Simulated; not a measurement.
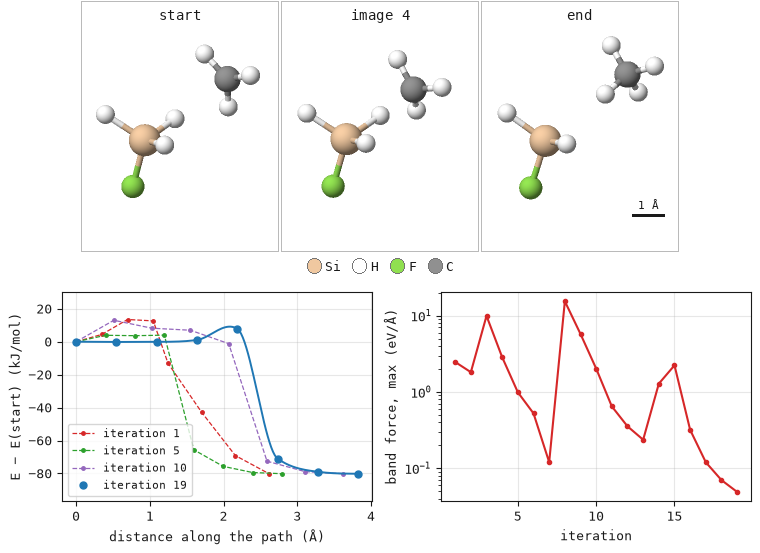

NEB run on CH6FSi (multiplicity 2), made up at the start of SiH3F and CH3. Images are numbered from 0 (start) to 7 (end). The plot follows the band through its iterations. The picture is a ball-and-stick view, seen from a free direction.

Computed with UKS PBE-D4/6-31G*. Run with 6 movable images; no climbing image; force threshold 0.05 eV/Å; iteration limit 60; starting path through a guess of the saddle point.

Q: Did the band converge, and can the barrier be trusted?

A: The run is converged, with reservations. The band converged in 19 iterations. The largest component of the band force went from 2.5 to 0.049 eV/Å. No image climbed, so unless symmetry puts the highest image on the saddle point, the true maximum along this path can be higher. The first iteration put the highest image at 13.5 kJ/mol. The highest point, image 4, lies 7.9 kJ/mol above the start and 88.0 kJ/mol above the end; the end is at −80.1 kJ/mol relative to the start.

Limits of the set-up: the start holds two separate molecules, 2.6 Å apart at their closest, whose relative position is a soft coordinate.

The run took 4.5 min on 1 thread of Arm Neoverse V2, on a shared host, peak memory 0.13 GiB.
